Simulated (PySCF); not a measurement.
## C4H7N: NMR shielding calculation

The run: NMR shielding calculation of C4H7N (1-pyrroline), SMILES C1=NCCC1. Method and program: GIAO PBE0/pcSseg-1 NMR shielding, non-relativistic, gas phase (PySCF 2.14.0).

The geometry comes from this level: GFN2-xTB, MD frame at 9759 fs, 900 K. Figures and captions count atoms from 1; the log counts them from 0 in places.

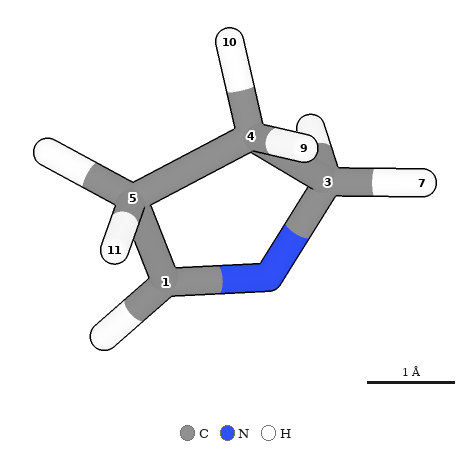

The structure (stick view, seen at a tilt; atoms are numbered from 1 in the order of the input). Bond lengths as drawn: C–C 1.54 to 1.59 Å, C–H 1.02 to 1.15 Å and C–N 1.27 to 1.38 Å.

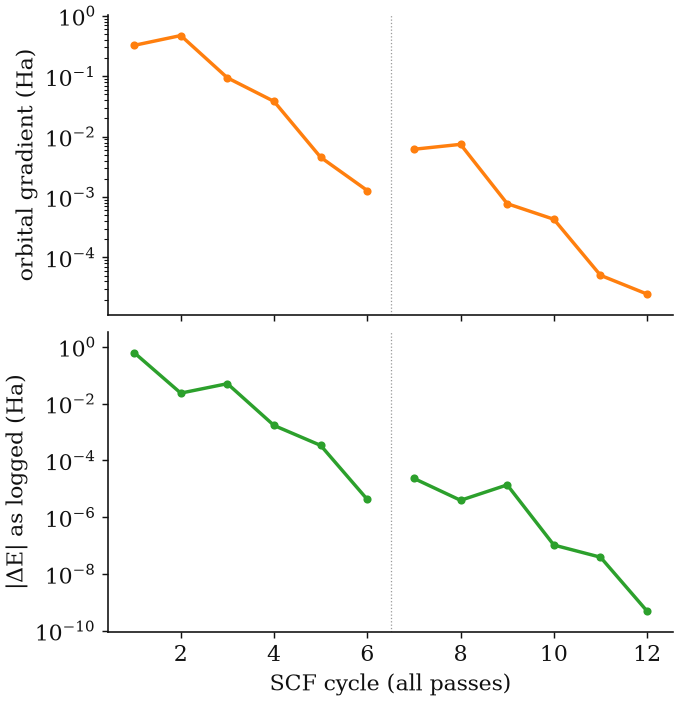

Convergence of the self-consistent field: orbital gradient and size of the energy change against the SCF cycle. The dotted line marks the change from a coarse to the final integration grid. The first 6 cycles use a coarse grid, the final grid takes over at cycle 7, and the field converges after 12 cycles in all.

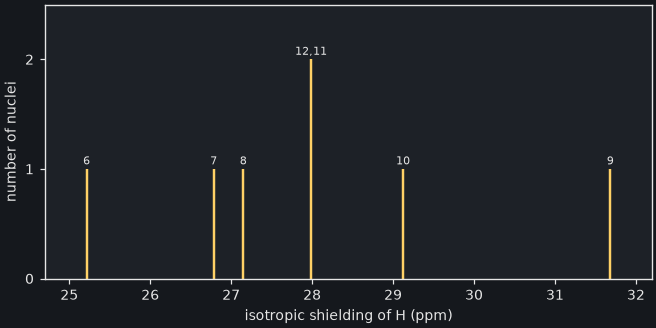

Isotropic shieldings of the hydrogen nuclei in this fixed geometry, labelled by atom number; shielding grows to the right, so chemical shift grows to the left. The least shielded is H6 (25.2 ppm), the most shielded H9 (31.7 ppm).

The input and output of the run follow.

Input
```
{"job": {"kind": "nmr", "xc": "PBE0", "basis": "pcSseg-1", "pop": false}, "charge": 0, "multiplicity": 1}
C     -2.516985     0.787667    -9.709003
N     -2.553237    -0.052541   -10.664207
C     -3.293256     0.417049   -11.724252
C     -3.492061     1.962309   -11.410875
C     -3.048853     2.254081    -9.968991
H     -2.215403     0.471629    -8.759930
H     -3.033642     0.212979   -12.781225
H     -4.201207    -0.129979   -11.449773
H     -2.981468     2.426684   -12.167227
H     -4.482880     2.474217   -11.515932
H     -2.202053     3.011815    -9.893288
H     -3.788841     2.516807    -9.133589
```

The first line tells a small driver script what to run in PySCF; the rest is the geometry in Å.

Launch command:
```bash
OMP_NUM_THREADS=1 python <driver script> task.json out
```

Log
```
coarse grid: 9752 points
cycle   1  E = -210.9881324740  dE =  6.254e-01  |g| = 3.246e-01  |ddm| = 3.009e+00
cycle   2  E = -210.9647102531  dE =  2.342e-02  |g| = 4.720e-01  |ddm| = 7.172e-01
cycle   3  E = -211.0150694335  dE = -5.036e-02  |g| = 9.414e-02  |ddm| = 4.330e-01
cycle   4  E = -211.0167674071  dE = -1.698e-03  |g| = 3.831e-02  |ddm| = 8.875e-02
cycle   5  E = -211.0171044150  dE = -3.370e-04  |g| = 4.549e-03  |ddm| = 3.373e-02
cycle   6  E = -211.0171086284  dE = -4.213e-06  |g| = 1.281e-03  |ddm| = 5.119e-03
final grid: 93432 points
cycle   7  E = -211.0471449635  dE = -2.315e-05  |g| = 6.182e-03  |ddm| = 2.103e-02
cycle   8  E = -211.0471410351  dE =  3.928e-06  |g| = 7.455e-03  |ddm| = 1.138e-02
cycle   9  E = -211.0471547574  dE = -1.372e-05  |g| = 7.771e-04  |ddm| = 6.239e-03
cycle  10  E = -211.0471548617  dE = -1.043e-07  |g| = 4.287e-04  |ddm| = 8.427e-04
cycle  11  E = -211.0471549007  dE = -3.894e-08  |g| = 5.063e-05  |ddm| = 3.059e-04
cycle  12  E = -211.0471549012  dE = -4.893e-10  |g| = 2.474e-05  |ddm| = 6.182e-05
converged SCF energy = -211.0471549012

GIAO shielding tensors (ppm)
atom      isotropic    diamagn.    paramagn.     s11        s22        s33       span
  0 C       19.157     261.351    -242.194    -69.018     31.913     94.576    163.594
  1 N     -119.490     326.393    -445.884   -479.231   -129.372    250.132    729.363
  2 C      120.056     274.491    -154.435     79.388    122.469    158.311     78.923
  3 C      168.951     235.019     -66.069    137.746    178.161    190.945     53.199
  4 C      141.684     246.343    -104.659    126.110    132.130    166.810     40.701
  5 H       25.214      48.523     -23.309     23.320     25.415     26.906      3.586
  6 H       26.784      25.083       1.702     22.727     26.304     31.323      8.596
  7 H       27.150      24.333       2.816     23.159     25.756     32.535      9.376
  8 H       31.685      21.312      10.373     25.655     30.388     39.011     13.356
  9 H       29.124      15.314      13.810     23.788     27.782     35.801     12.013
 10 H       27.996      32.123      -4.126     24.013     25.912     34.064     10.051
 11 H       27.979      32.537      -4.558     24.409     25.996     33.531      9.122
```

Results in brief

| quantity | value |
| --- | --- |
| outcome | converged |
| total energy | −211.047155 hartree |
| HOMO | −7.18 eV |
| LUMO | 0.03 eV |
| dipole moment | 1.92 D |
| isotropic shielding, C | 19.2 to 169.0 ppm |
| isotropic shielding, N | −119.5 ppm |
| isotropic shielding, H | 25.2 to 31.7 ppm |
| hardware | 1 CPU thread, shared host |
| wall time | 7.5 s |
| peak memory | 0.55 GiB |

Hardware: one thread of Arm Neoverse V1. The machine was shared with other jobs.
